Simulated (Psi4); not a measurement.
**CHClNSi: single-point calculation (part 1 of 2)**

The run: single-point calculation of CHClNSi, multiplicity 4. Method and program: CCSD/def2-SVPD, UHF (Psi4 1.11).

The geometry is that of the parent species in another charge or spin state. The geometry comes from this level: PBE0-D4/def2-TZVP.

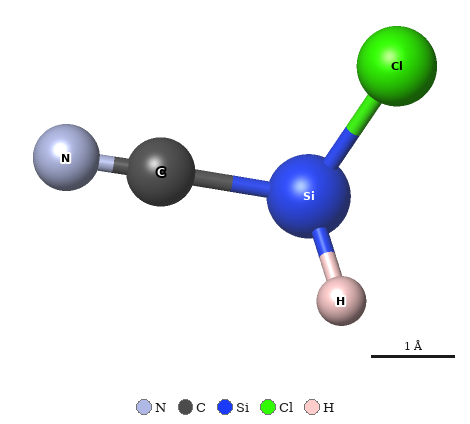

Figure 1. The input geometry (ball-and-stick view, seen at a tilt). Bond lengths as drawn: Cl–Si 2.03 Å, C–N 1.15 Å, C–Si 1.83 Å and H–Si 1.48 Å.

Input (job.py)
```python
import psi4

psi4.set_memory(1600000000)
psi4.set_num_threads(1)
psi4.set_output_file('output.dat', False)

with open('chclnsi.xyz') as f:
    atoms = ''.join(f.readlines()[2:])
mol = psi4.geometry('0 4\n' + atoms + 'symmetry c1')

psi4.set_options({
    'basis': 'def2-SVPD',
    'reference': 'uhf',
    'puream': True,
    'e_convergence': 1e-09,
    'd_convergence': 1e-08,
    'scf_type': 'pk',
    'num_frozen_docc': 12,
    'maxiter': 200,
})

result = psi4.energy('ccsd')
print(f'total energy {result:.8f} hartree = {result * 27.211386:.5f} eV')
```

File chclnsi.xyz
```
5
CHClNSi
N     -1.370200     0.130500    -1.827500
C     -0.756100     0.007500    -0.858000
Si     0.105400    -0.310100     0.730000
Cl     2.040100    -0.810700     0.347000
H      0.030700     0.909000     1.567100
```

Command:
```bash
python job.py
```

Log
```
Psi4 1.11 release

   => Loading Basis Set <=

    Name: DEF2-SVPD
    Role: ORBITAL
    Keyword: BASIS

         ---------------------------------------------------------
                                   SCF
                              UHF Reference
                        1 Threads,   1525 MiB Core
         ---------------------------------------------------------

  ==> Geometry <==

    Molecular point group: c1
    Full point group: C1

    Geometry (in Angstrom), charge = 0, multiplicity = 4:

       Center              X                  Y                   Z               Mass
    ------------   -----------------  -----------------  -----------------  -----------------
         N           -1.882218157354     0.510587174624    -1.808047226530    14.003074004430
         C           -1.268118157354     0.387587174624    -0.838547226530    12.000000000000
         SI          -0.406618157354     0.069987174624     0.749452773470    27.976926534650
         CL           1.528081842646    -0.430612825376     0.366452773470    34.968852682000
         H           -0.481318157354     1.289087174624     1.586552773470     1.007825032230

  Running in c1 symmetry.

  Rotational constants: A =      0.44657  B =      0.08033  C =      0.06879 [cm^-1]
  Rotational constants: A =  13387.95075  B =   2408.22712  C =   2062.30139 [MHz]
  Nuclear repulsion =  165.292693087771681

  Charge       = 0
  Multiplicity = 4
  Electrons    = 45
  Nalpha       = 24
  Nbeta        = 21

  ==> Algorithm <==

  SCF Algorithm Type is PK.
  DIIS enabled.
  MOM disabled.
  Fractional occupation disabled.
  Guess Type is SAD.
  Energy threshold   = 1.00e-09
  Density threshold  = 1.00e-08
  Integral threshold = 1.00e-12

  ==> Primary Basis <==

  Basis Set: DEF2-SVPD
    Blend: DEF2-SVPD
    Number of shells: 41
    Number of basis functions: 99
    Number of Cartesian functions: 107
    Spherical Harmonics?: true
    Max angular momentum: 2

  ==> Integral Setup <==

  Using in-core PK algorithm.
   Calculation information:
      Number of atoms:                   5
      Number of AO shells:              41
      Number of primitives:             75
      Number of atomic orbitals:       107
      Number of basis functions:        99

      Integral cutoff                 1.00e-12
      Number of threads:                 1

  Performing in-core PK
  Using 24507450 doubles for integral storage.
  We computed 344259 shell quartets total.
  Whereas there are 371091 unique shell quartets.

  ==> DiskJK: Disk-Based J/K Matrices <==

    J tasked:                  Yes
    K tasked:                  Yes
    wK tasked:                  No
    Memory [MiB]:             1144
    Schwarz Cutoff:          1E-12

  Minimum eigenvalue in the overlap matrix is 3.8068905514E-04.
  Reciprocal condition number of the overlap matrix is 5.6288071342E-05.
    Using symmetric orthogonalization.

  ==> Pre-Iterations <==

  SCF Guess: Superposition of Atomic Densities via on-the-fly atomic UHF (no occupation information).

   -------------------------
    Irrep   Nso     Nmo
   -------------------------
     A         99      99
   -------------------------
    Total      99      99
   -------------------------

  ==> Iterations <==

                        Total Energy        Delta E     RMS |[F,P]|

   @UHF iter SAD:  -840.11826588291854   -8.40118e+02   0.00000e+00
   @UHF iter   1:  -840.49836768980413   -3.80102e-01   5.36953e-03 DIIS/ADIIS
   @UHF iter   2:  -840.29032916650078    2.08039e-01   8.80011e-03 DIIS/ADIIS
   @UHF iter   3:  -840.72722261035756   -4.36893e-01   1.16051e-03 DIIS/ADIIS
   @UHF iter   4:  -840.75111938850728   -2.38968e-02   1.09396e-03 DIIS/ADIIS
   @UHF iter   5:  -840.76961549562714   -1.84961e-02   9.64592e-04 DIIS/ADIIS
   @UHF iter   6:  -840.77902578572105   -9.41029e-03   9.60002e-04 DIIS/ADIIS
   @UHF iter   7:  -840.80575274944567   -2.67270e-02   7.65079e-04 DIIS/ADIIS
   @UHF iter   8:  -840.82108200290418   -1.53293e-02   2.77582e-04 DIIS/ADIIS
   @UHF iter   9:  -840.82183489133683   -7.52888e-04   1.49964e-04 DIIS/ADIIS
   @UHF iter  10:  -840.82267081419207   -8.35923e-04   1.78868e-04 DIIS/ADIIS
   @UHF iter  11:  -840.82284218434381   -1.71370e-04   1.71755e-04 DIIS/ADIIS
   @UHF iter  12:  -840.82214291860748    6.99266e-04   1.55550e-04 DIIS/ADIIS
   @UHF iter  13:  -840.82072981984300    1.41310e-03   9.16751e-05 DIIS
   @UHF iter  14:  -840.81989249779667    8.37322e-04   9.07003e-05 DIIS
   @UHF iter  15:  -840.81976438272648    1.28115e-04   8.49618e-05 DIIS
   @UHF iter  16:  -840.81977064957459   -6.26685e-06   2.89615e-05 DIIS
   @UHF iter  17:  -840.81980520912612   -3.45596e-05   2.57631e-05 DIIS
   @UHF iter  18:  -840.81982809758108   -2.28885e-05   2.49334e-05 DIIS
   @UHF iter  19:  -840.81985332282704   -2.52252e-05   2.43045e-05 DIIS
   @UHF iter  20:  -840.81985524491131   -1.92208e-06   2.41206e-05 DIIS
   @UHF iter  21:  -840.81984605075331    9.19416e-06   2.34576e-05 DIIS
   @UHF iter  22:  -840.81983140358398    1.46472e-05   2.29930e-05 DIIS
   @UHF iter  23:  -840.81976526428161    6.61393e-05   1.96277e-05 DIIS
   @UHF iter  24:  -840.81971598503117    4.92793e-05   1.52688e-05 DIIS
   @UHF iter  25:  -840.81971102997534    4.95506e-06   1.28998e-05 DIIS
   @UHF iter  26:  -840.81972521241198   -1.41824e-05   1.13858e-05 DIIS
   @UHF iter  27:  -840.81974637887311   -2.11665e-05   9.55792e-06 DIIS
   @UHF iter  28:  -840.81977807712974   -3.16983e-05   5.73163e-06 DIIS
   @UHF iter  29:  -840.81978720099892   -9.12387e-06   3.53183e-06 DIIS
   @UHF iter  30:  -840.81978942475223   -2.22375e-06   2.08375e-06 DIIS
   @UHF iter  31:  -840.81978966596500   -2.41213e-07   1.43884e-06 DIIS
   @UHF iter  32:  -840.81978965021392    1.57511e-08   7.30705e-07 DIIS
   @UHF iter  33:  -840.81978963779750    1.24164e-08   3.37897e-07 DIIS
   @UHF iter  34:  -840.81978963810980   -3.12298e-10   1.39690e-07 DIIS
   @UHF iter  35:  -840.81978963880294   -6.93149e-10   7.40060e-08 DIIS
   @UHF iter  36:  -840.81978963890685   -1.03910e-10   4.81401e-08 DIIS
   @UHF iter  37:  -840.81978963890015    6.70752e-12   3.88640e-08 DIIS
   @UHF iter  38:  -840.81978963892311   -2.29647e-11   3.78504e-08 DIIS
   @UHF iter  39:  -840.81978963893744   -1.43245e-11   3.83149e-08 DIIS
   @UHF iter  40:  -840.81978963890299    3.44471e-11   3.66456e-08 DIIS
   @UHF iter  41:  -840.81978963870336    1.99634e-10   3.00696e-08 DIIS
   @UHF iter  42:  -840.81978963855306    1.50294e-10   2.32011e-08 DIIS
   @UHF iter  43:  -840.81978963851532    3.77440e-11   1.96352e-08 DIIS
   @UHF iter  44:  -840.81978963851429    1.02318e-12   1.53046e-08 DIIS
   @UHF iter  45:  -840.81978963853044   -1.61435e-11   1.05455e-08 DIIS
   @UHF iter  46:  -840.81978963853862   -8.18545e-12   8.02527e-09 DIIS
  Energy and wave function converged.

  ==> Post-Iterations <==

   @Spin Contamination Metric:   5.678689043E-02
   @S^2 Expected:                3.750000000E+00
   @S^2 Observed:                3.806786890E+00
   @S   Expected:                1.500000000E+00
   @S   Observed:                1.500000000E+00

    Orbital Energies [Eh]
    ---------------------

    Alpha Occupied:

       1A   -104.804004     2A    -68.840650     3A    -15.676243
       4A    -11.311896     5A    -10.566813     6A     -8.042456
       7A     -8.039326     8A     -8.038289     9A     -6.203280
      10A     -4.319191    11A     -4.311499    12A     -4.309648
      13A     -1.315605    14A     -1.115197    15A     -0.849867
      16A     -0.762753    17A     -0.652501    18A     -0.612101
      19A     -0.592183    20A     -0.551866    21A     -0.503094
      22A     -0.473098    23A     -0.365395    24A     -0.260453

    Alpha Virtual:

      25A      0.079538    26A      0.085860    27A      0.113609
      28A      0.122034    29A      0.137349    30A      0.138921
      31A      0.153526    32A      0.178446    33A      0.200821
      34A      0.225200    35A      0.238549    36A      0.257700
      37A      0.275871    38A      0.280349    39A      0.286601
      40A      0.316631    41A      0.326458    42A      0.347140
      43A      0.362990    44A      0.378721    45A      0.397755
      46A      0.401508    47A      0.422803    48A      0.426942
      49A      0.440029    50A      0.451827    51A      0.453433
      52A      0.491251    53A      0.506036    54A      0.545171
      55A      0.579740    56A      0.601888    57A      0.630819
      58A      0.655981    59A      0.673601    60A      0.716534
      61A      0.763330    62A      0.802246    63A      0.829616
      64A      0.847293    65A      0.886437    66A      0.920165
      67A      0.930690    68A      0.995369    69A      1.017827
      70A      1.072070    71A      1.092500    72A      1.159065
      73A      1.208472    74A      1.233086    75A      1.244436
      76A      1.272769    77A      1.292325    78A      1.305713
      79A      1.354022    80A      1.394395    81A      1.410105
      82A      1.437306    83A      1.448412    84A      1.477265
      85A      1.724403    86A      1.766054    87A      1.956636
      88A      1.983041    89A      2.028298    90A      2.036502
      91A      2.059745    92A      2.083113    93A      2.435204
      94A      2.669267    95A      2.670340    96A      3.031018
      97A      3.157977    98A      3.164066    99A      3.760397

    Beta Occupied:

       1A   -104.802173     2A    -68.834264     3A    -15.615076
       4A    -11.300597     5A    -10.564735     6A     -8.038657
       7A     -8.036891     8A     -8.035777     9A     -6.193242
      10A     -4.306410    11A     -4.305286    12A     -4.298080
      13A     -1.191091    14A     -1.100076    15A     -0.742039
      16A     -0.586659    17A     -0.537362    18A     -0.511985
      19A     -0.482344    20A     -0.470563    21A     -0.465517

    Beta Virtual:

      22A     -0.059816    23A      0.023258    24A      0.094724
      25A      0.104471    26A      0.129803    27A      0.137511
      28A      0.142101    29A      0.155736    30A      0.171704
      31A      0.189181    32A      0.194930    33A      0.226609
      34A      0.244436    35A      0.248694    36A      0.281865
      37A      0.294110    38A      0.308592    39A      0.309316
      40A      0.333654    41A      0.352500    42A      0.362945
      43A      0.388108    44A      0.393175    45A      0.411736
      46A      0.421354    47A      0.438253    48A      0.446311
      49A      0.461613    50A      0.467009    51A      0.482452
      52A      0.500640    53A      0.529076    54A      0.566774
      55A      0.609337    56A      0.635417    57A      0.661004
      58A      0.677503    59A      0.698835    60A      0.737691
      61A      0.801136    62A      0.813634    63A      0.859906
      64A      0.880641    65A      0.909961    66A      0.942131
      67A      0.953888    68A      1.010755    69A      1.039184
      70A      1.086954    71A      1.147815    72A      1.191807
      73A      1.223133    74A      1.238988    75A      1.253102
      76A      1.291756    77A      1.323290    78A      1.330044
      79A      1.397674    80A      1.426729    81A      1.442906
      82A      1.479333    83A      1.502736    84A      1.527506
      85A      1.755563    86A      1.775853    87A      1.973384
      88A      1.995697    89A      2.057704    90A      2.069539
      91A      2.110023    92A      2.144248    93A      2.444323
      94A      2.764712    95A      2.765616    96A      3.082429
      97A      3.237933    98A      3.256649    99A      3.841612

    Final Occupation by Irrep:
              A
    DOCC [    21 ]
    SOCC [     3 ]
    NA   [    24 ]
    NB   [    21 ]

  @UHF Final Energy:  -840.81978963853862

   => Energetics <=

    Nuclear Repulsion Energy =            165.2926930877716813
    One-Electron Energy =               -1489.2887348901144833
    Two-Electron Energy =                 483.1762521638042926
    Total Energy =                       -840.8197896385386230

  UHF NO Occupations:
  HONO-2 :   22  A 1.0000000
  HONO-1 :   23  A 1.0000000
  HONO-0 :   24  A 1.0000000
  LUNO+0 :   25  A 0.0172890
  LUNO+1 :   26  A 0.0075608
  LUNO+2 :   27  A 0.0016884
  LUNO+3 :   28  A 0.0010233

Computation Completed

Properties will be evaluated at   0.000000,   0.000000,   0.000000 [a0]

Properties computed using the SCF density matrix

 Multipole Moments:

 ------------------------------------------------------------------------------------
     Multipole            Electronic (a.u.)      Nuclear  (a.u.)        Total (a.u.)
```

The Psi4 run behind this (5 atoms in its input) took 3.3 min of wall time on one thread of Intel Xeon 6975P-C (Granite Rapids). The host was shared with other jobs.
